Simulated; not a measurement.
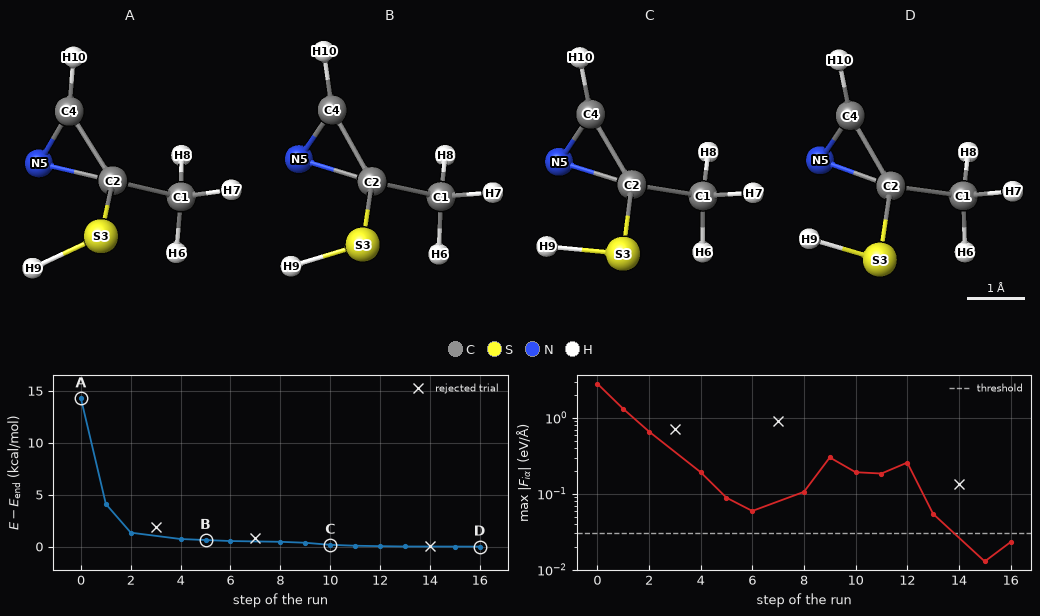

Frames of a relaxation of C₃H₅NS (coarse preliminary run), marked on the history of the run. A ball-and-stick model, seen at a tilt.

The start comes from a force field.

Theory: RKS PBE-D4/def2-SVP. Set-up: force threshold 0.03 eV/Å; at most 200 steps.

Question: Describe the path.

Answer: Over 13 accepted moves (16 points after the start) the energy falls by 14.3 kcal/mol. Largest force component: 2.8 eV/Å at the start, 0.023 eV/Å at the end. The line search rejected the trial steps at points 3, 7, 14 of the run, counted from 0. The atom that moves furthest after the best rigid fit is H9 (0.71 Å). Largest moves by element: H 0.71 Å, S 0.47 Å, N 0.15 Å, C 0.15 Å. Near-neighbour distances that change, for instance: C2–S3 1.705 → 1.827 Å, C4–H10 1.022 → 1.104 Å, C1–H7 1.050 → 1.110 Å, C1–H8 1.141 → 1.107 Å. Bond angles that change, for instance: N5–C4–H10 152.4° → 138.5°, C2–C4–H10 139.6° → 153.3°, S3–C2–C4 115.3° → 121.1°. Among other motions, torsion angles change about C2–S3 by about 55°. Cost: 15 s on 4 threads of Arm Neoverse V2, on a shared host. From step 0 to 5: H10 moves most (0.20 Å), energy −13.6 kcal/mol. From step 5 to 10: H9 moves most (0.44 Å), energy −0.46 kcal/mol. From step 10 to 16: H9 moves most (0.21 Å), energy −0.17 kcal/mol.

| step | E − E(0), kcal/mol | largest force component, eV/Å | note |
| --- | --- | --- | --- |
| 0 | 0.00 | 2.8127 |  |
| 1 | -10.17 | 1.3138 |  |
| 2 | -12.93 | 0.6595 |  |
| 3 | -12.39 | 0.7111 | rejected |
| 4 | -13.54 | 0.1922 |  |
| 5 | -13.64 | 0.0887 |  |
| 6 | -13.74 | 0.0593 |  |
| 7 | -13.49 | 0.9053 | rejected |
| 8 | -13.81 | 0.1060 |  |
| 9 | -13.90 | 0.3007 |  |
| 10 | -14.10 | 0.1920 |  |
| 11 | -14.19 | 0.1846 |  |
| 12 | -14.23 | 0.2571 |  |
| 13 | -14.26 | 0.0544 |  |
| 14 | -14.24 | 0.1330 | rejected |
| 15 | -14.27 | 0.0129 |  |
| 16 | -14.27 | 0.0231 |  |
